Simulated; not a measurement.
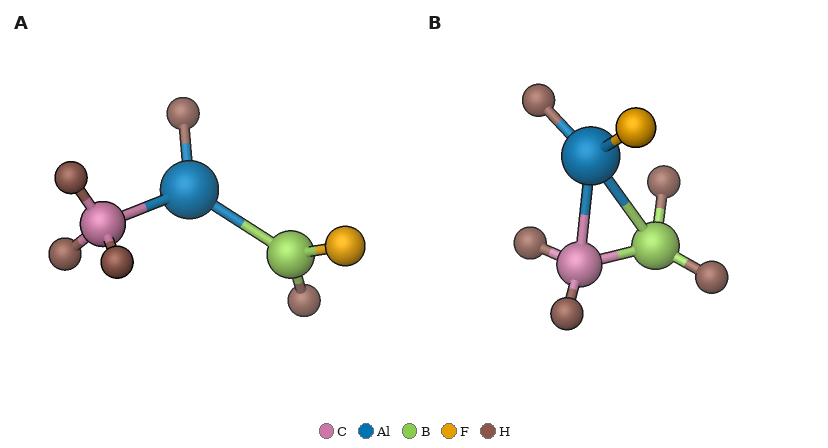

2 stationary structures of one formula. Geometries: PBE0-D4/def2-TZVP. Electronic energies: ωB97M-V/def2-TZVPP, without zero-point energy. No frequency run is at hand to confirm each as a minimum. Each is one conformer, not always the lowest.

### Which structure is the most stable?

B is lowest; A lies 31.2 kcal/mol above it.

Cost: of two timed runs behind this (wB97M-V/def2-TZVPP), the shorter needed 4.5 s of wall time and the longer 4.6 s, on 2 threads of Intel Xeon 6975P-C. Shared hosts; development build.
